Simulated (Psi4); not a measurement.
**Run report: SnH2ClO2, single-point calculation**

- system: SnH2ClO2, multiplicity 2
- method: PBE0/def2-SVP, UKS, core potentials def2 (Psi4 1.11)

The geometry comes from this level: PBE0-D4/def2-TZVP.

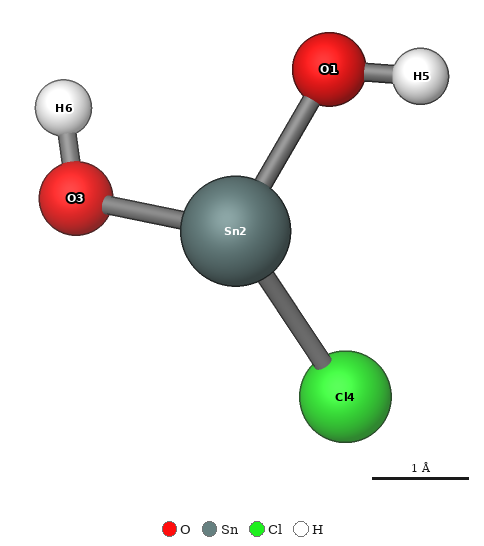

Fig. 1: The input geometry (ball-and-stick view, seen at a tilt; atoms are numbered from 1 in the order of the input). Sticks mark near contacts.

**Input file (run.py)**
```python
import psi4

psi4.set_memory(1600000000)
psi4.set_num_threads(1)
psi4.core.set_output_file('run.log', False)

m = psi4.geometry("""
0 2
O     -0.447400     1.400500    -0.158300
Sn     0.371800    -0.318200    -0.659700
O      1.256500    -0.847900     1.007700
Cl    -1.328200    -1.877100    -1.106600
H     -1.182700     1.666400    -0.718500
H      1.372100    -0.087800     1.589200
units angstrom
symmetry c1
""")

psi4.set_options({
    'basis': 'def2-SVP',
    'reference': 'uks',
    'scf_type': 'df',
    'soscf': True,
})

energy_value, wavefunction = psi4.energy("pbe0", molecule=m, return_wfn=True)
print(f'pbe0 energy: {energy_value:.10f} Eh')
```

Run on 1 thread of AMD EPYC (Zen 5), 16 GiB of memory available, shared host.

Launch command:
```bash
python run.py
```

**Output**
```
=> Loading Basis Set <=

    Name: DEF2-SVP
    Role: ORBITAL
    Keyword: BASIS

    !!!  WARNING: ECP capability is in beta. Please check occupations closely.  !!!

         ---------------------------------------------------------
                                   SCF
                              UKS Reference
                        1 Threads,   1525 MiB Core
         ---------------------------------------------------------

  ==> Geometry <==

    Molecular point group: c1
    Full point group: C1

    Geometry (in Angstrom), charge = 0, multiplicity = 2:

       Center              X                  Y                   Z               Mass
    ------------   -----------------  -----------------  -----------------  -----------------
         O           -0.507049421227     1.894807946711     0.388789779136    15.994914619570
         SN           0.312150578773     0.176107946711    -0.112610220864   119.902201630000
         O            1.196850578773    -0.353592053289     1.554789779136    15.994914619570
         CL          -1.387849421227    -1.382792053289    -0.559510220864    34.968852682000
         H           -1.242349421227     2.160707946711    -0.171410220864     1.007825032230
         H            1.312450578773     0.406507946711     2.136289779136     1.007825032230

  Running in c1 symmetry.

  Rotational constants: A =      0.15770  B =      0.07637  C =      0.06081 [cm^-1]
  Rotational constants: A =   4727.69285  B =   2289.54357  C =   1823.17338 [MHz]
  Nuclear repulsion =  256.603148415413614

  Charge       = 0
  Multiplicity = 2
  Electrons    = 57
  Nalpha       = 29
  Nbeta        = 28

  ==> Algorithm <==

  SCF Algorithm Type is DF.
  DIIS enabled.
  MOM disabled.
  Fractional occupation disabled.
  Guess Type is SAD.
  Energy threshold   = 1.00e-06
  Density threshold  = 1.00e-06
  Integral threshold = 1.00e-12

  ==> Primary Basis <==

  Basis Set: DEF2-SVP
    Blend: DEF2-SVP
    Number of shells: 36
    Number of basis functions: 82
    Number of Cartesian functions: 87
    Spherical Harmonics?: true
    Max angular momentum: 2

  Core potential: DEF2-SVP
    Number of shells: 4
    Number of ECP primitives: 18
    Number of ECP core electrons: 28
    Max angular momentum: 3

  ==> DFT Potential <==

   => LibXC <=

    Version 7.1.2

   => Composite Functional: PBE0 <=

    PBE0 Hyb-GGA Exchange-Correlation Functional

    Deriv               =              1
    GGA                 =           TRUE
    Meta                =          FALSE

    Exchange Hybrid     =           TRUE
    MP2 Hybrid          =          FALSE

   => Exchange Functionals <=

    0.7500   Perdew, Burke & Ernzerhof

   => Exact (HF) Exchange <=

    0.2500               HF

   => Correlation Functionals <=

    1.0000   Perdew, Burke & Ernzerhof

   => LibXC Density Thresholds  <==

    XC_HYB_GGA_XC_PBEH:  1.00E-15

   => Molecular Quadrature <=

    Radial Scheme          =       TREUTLER
    Pruning Scheme         =           NONE
    Nuclear Scheme         =       TREUTLER

    Blocking Scheme        =         OCTREE
    BS radius alpha        =              1
    Pruning alpha          =              1
    Radial Points          =             75
    Spherical Points       =            302
    Total Points           =         129609
    Total Blocks           =           1035
    Max Points             =            256
    Max Functions          =             80
    Weights Tolerance      =       1.00E-15

   => Loading Basis Set <=

    Name: (DEF2-SVP AUX)
    Role: JKFIT
    Keyword: DF_BASIS_SCF

  ==> Integral Setup <==

  DFHelper Memory: AOs need 0.030 GiB; user supplied 0.898 GiB.
  SCF_SUBTYPE=INCORE selected. In-core MEM_DF algorithm will be used.
  Using in-core AOs.

  ==> MemDFJK: Density-Fitted J/K Matrices <==

    J tasked:                   Yes
    K tasked:                   Yes
    wK tasked:                   No
    Memory [MiB]:               919
    Algorithm:                 Core
    Schwarz Cutoff:           1E-12
    Mask sparsity (%):       4.2832
    Fitting Condition:        1E-10

   => Auxiliary Basis Set <=

  Basis Set: (DEF2-SVP AUX)
    Blend: DEF2-UNIVERSAL-JKFIT
    Number of shells: 146
    Number of basis functions: 536
    Number of Cartesian functions: 690
    Spherical Harmonics?: true
    Max angular momentum: 5

  Cached 100.0% of DFT collocation blocks in 0.219 [GiB].

  Minimum eigenvalue in the overlap matrix is 3.0413405558E-02.
  Reciprocal condition number of the overlap matrix is 7.7022026819E-03.
    Using symmetric orthogonalization.

  ==> Pre-Iterations <==

  SCF Guess: Superposition of Atomic Densities via on-the-fly atomic UHF (no occupation information).

   -------------------------
    Irrep   Nso     Nmo
   -------------------------
     A         82      82
   -------------------------
    Total      82      82
   -------------------------

  ==> Iterations <==

                           Total Energy        Delta E     RMS |[F,P]|

   @DF-UKS iter SAD:  -823.82045368979038   -8.23820e+02   0.00000e+00
   @DF-UKS iter   1:  -825.23653023757686   -1.41608e+00   1.18684e-02 ADIIS/DIIS
   @DF-UKS iter   2:  -823.92457145482638    1.31196e+00   2.31066e-02 ADIIS/DIIS
   @DF-UKS iter   3:  -825.60556955695745   -1.68100e+00   2.11817e-03 ADIIS/DIIS
   @DF-UKS iter   4:  -825.61899380073419   -1.34242e-02   1.05197e-03 SOKS, nmicro=5
   @DF-UKS iter   5:  -825.62241403662756   -3.42024e-03   3.86956e-05 SOKS, nmicro=5
   @DF-UKS iter   6:  -825.62242688181175   -1.28452e-05   3.72045e-06 SOKS, nmicro=5
   @DF-UKS iter   7:  -825.62242695193834   -7.01266e-08   3.18739e-07 SOKS, nmicro=conv
  Energy and wave function converged.

  ==> Post-Iterations <==

   Electrons on quadrature grid:
      Nalpha   =   29.0000027100 ; deviation = 2.710e-06
      Nbeta    =   28.0000035372 ; deviation = 3.537e-06
      Ntotal   =   57.0000062472 ; deviation = 6.247e-06

   @Spin Contamination Metric:   4.567300180E-03
   @S^2 Expected:                7.500000000E-01
   @S^2 Observed:                7.545673002E-01
   @S   Expected:                5.000000000E-01
   @S   Observed:                5.000000000E-01

    Orbital Energies [Eh]
    ---------------------

    Alpha Occupied:

       1A   -101.668355     2A    -19.221675     3A    -19.218696
       4A     -9.519233     5A     -7.259702     6A     -7.251825
       7A     -7.251549     8A     -5.185116     9A     -3.519850
      10A     -3.517661    11A     -3.516541    12A     -1.105065
      13A     -1.096326    14A     -1.085181    15A     -1.082084
      16A     -1.081318    17A     -0.996345    18A     -0.972755
      19A     -0.822894    20A     -0.555856    21A     -0.499590
      22A     -0.441234    23A     -0.380666    24A     -0.371549
      25A     -0.361608    26A     -0.336302    27A     -0.328430
      28A     -0.326138    29A     -0.256596

    Alpha Virtual:

      30A      0.000608    31A      0.006719    32A      0.013733
      33A      0.095626    34A      0.117418    35A      0.180767
      36A      0.215537    37A      0.271347    38A      0.273145
      39A      0.357485    40A      0.360554    41A      0.384122
      42A      0.490802    43A      0.561295    44A      0.629577
      45A      0.642297    46A      0.669209    47A      0.797632
      48A      0.804253    49A      0.810556    50A      0.817977
      51A      0.874842    52A      0.946714    53A      0.952416
      54A      0.991839    55A      1.027033    56A      1.032276
      57A      1.062989    58A      1.090612    59A      1.159330
      60A      1.251416    61A      1.314590    62A      1.359128
      63A      1.464606    64A      1.465935    65A      1.601299
      66A      1.661910    67A      2.228863    68A      2.230184
      69A      2.653131    70A      2.665351    71A      2.739893
      72A      2.770187    73A      2.949397    74A      2.970267
      75A      2.973580    76A      2.990690    77A      3.705373
      78A      3.722602    79A     14.568294    80A     15.232899
      81A     15.380963    82A     51.912523

    Beta Occupied:

       1A   -101.666965     2A    -19.216924     3A    -19.214016
       4A     -9.517871     5A     -7.255638     6A     -7.250776
       7A     -7.250543     8A     -5.182554     9A     -3.517749
      10A     -3.515577    11A     -3.514254    12A     -1.100556
      13A     -1.092344    14A     -1.080735    15A     -1.078940
      16A     -1.077488    17A     -0.985762    18A     -0.962621
      19A     -0.813348    20A     -0.543579    21A     -0.493090
      22A     -0.427981    23A     -0.359733    24A     -0.353944
      25A     -0.350394    26A     -0.325401    27A     -0.324154
      28A     -0.321255

    Beta Virtual:

      29A     -0.152212    30A      0.017738    31A      0.021240
      32A      0.030525    33A      0.103114    34A      0.123336
      35A      0.190116    36A      0.228042    37A      0.279213
      38A      0.281779    39A      0.369567    40A      0.376645
      41A      0.411292    42A      0.502334    43A      0.571504
      44A      0.635550    45A      0.645199    46A      0.674517
      47A      0.801485    48A      0.806022    49A      0.821218
      50A      0.829472    51A      0.886973    52A      0.949274
      53A      0.957524    54A      1.001458    55A      1.033151
      56A      1.038212    57A      1.073724    58A      1.095454
      59A      1.165233    60A      1.258097    61A      1.320667
      62A      1.364718    63A      1.466162    64A      1.467702
      65A      1.604902    66A      1.665753    67A      2.231556
      68A      2.233234    69A      2.666227    70A      2.677779
      71A      2.752374    72A      2.782407    73A      2.959469
      74A      2.974435    75A      2.979282    76A      2.998456
      77A      3.709384    78A      3.726538    79A     14.576708
      80A     15.235712    81A     15.383602    82A     51.914528

    Final Occupation by Irrep:
              A
    DOCC [    28 ]
    SOCC [     1 ]
    NA   [    29 ]
    NB   [    28 ]

  @DF-UKS Final Energy:  -825.62242695193834

   => Energetics <=

    Nuclear Repulsion Energy =            256.6031484154136137
    One-Electron Energy =               -1732.1539603778101082
    Two-Electron Energy =                 698.4859355606870395
    DFT Exchange-Correlation Energy =     -48.5575505502288962
    Empirical Dispersion Energy =           0.0000000000000000
    VV10 Nonlocal Energy =                  0.0000000000000000
    Total Energy =                       -825.6224269519383370

  UHF NO Occupations:
  HONO-2 :   27  A 1.9993894
  HONO-1 :   28  A 1.9988559
  HONO-0 :   29  A 1.0000000
  LUNO+0 :   30  A 0.0011441
  LUNO+1 :   31  A 0.0006106
  LUNO+2 :   32  A 0.0003836
  LUNO+3 :   33  A 0.0000334

Computation Completed

Properties will be evaluated at   0.000000,   0.000000,   0.000000 [a0]

Properties computed using the SCF density matrix

 Multipole Moments:

 ------------------------------------------------------------------------------------
     Multipole            Electronic (a.u.)      Nuclear  (a.u.)        Total (a.u.)
 ------------------------------------------------------------------------------------

 L = 1.  Multiply by 2.5417464519 to convert [e a0] to [Debye]
 Dipole X            :         21.3079469          -21.0470458            0.2609011
 Dipole Y            :          9.7957701           -8.9500208            0.8457493
 Dipole Z            :        -10.9147872           10.4396359           -0.4751513
 Magnitude           :                                                    1.0045546

 ------------------------------------------------------------------------------------

	total time  =         14 seconds =       0.23 minutes
```

**Standard output**
```
pbe0 energy: -825.6224269519 Eh
```

**Summary**

| quantity | value |
| --- | --- |
| outcome | converged |
| total energy | −825.622427 hartree |
| basis functions | 82 |
| ⟨S²⟩ | 0.755 |
| dipole moment | 2.55 D |
| wall time | 15 s |
| peak memory | 0.47 GiB |
